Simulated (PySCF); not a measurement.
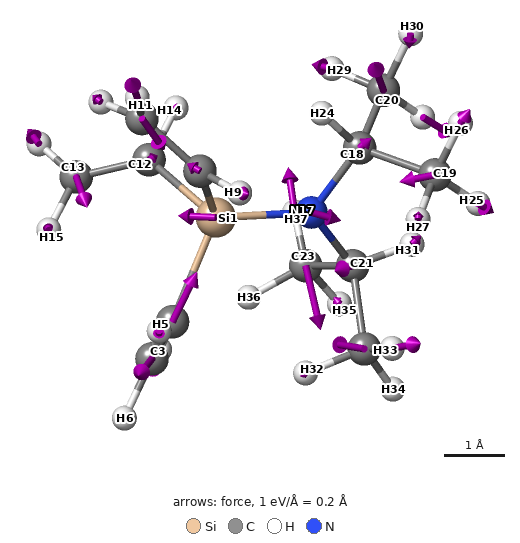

Starting geometry of C$_{12}$H$_{23}$NSi with the computed forces as purple arrows. A ball-and-stick model, seen at a tilt.

The start comes from GFN2-xTB. Its atoms were then displaced at random by about 0.03 Å.

Theory: PBE0-D3(BJ)/def2-SVP geometry optimisation, gas phase (PySCF 2.14.0, density-fitted response routines). 

What follows when this structure is relaxed?

It isn't relaxed: the largest force vector, on a C atom, is 5.81 eV/Å. The final displacements have little in common with the starting forces (cosine between the two patterns 0.15). The energy falls by 2.164 eV in 12 geometry steps. The atom that moves furthest after the best rigid fit is an H atom (0.70 Å). By element the largest moves are H 0.70 Å, C 0.40 Å, N 0.07 Å, Si 0.05 Å. Some distances before and after: C–H 0.989 → 1.098 Å, C–Si 1.976 → 1.882 Å, N–Si 1.671 → 1.747 Å, C–C 1.277 → 1.339 Å. Among the angles between lasting bonds that change: C–C–H 113.2° → 121.4°, H–C–H 115.8° → 107.7°, C–C–H 129.7° → 122.4°. Among other motions, groups turn about C–Si by about 20°.

The PBE0-D3(BJ)/def2-SVP geometry optimisation behind this (37 atoms in its input) took 6.7 min on 2 threads of AMD EPYC 9R45, with a peak memory of 3 GiB. The host was shared, so the time is rough.
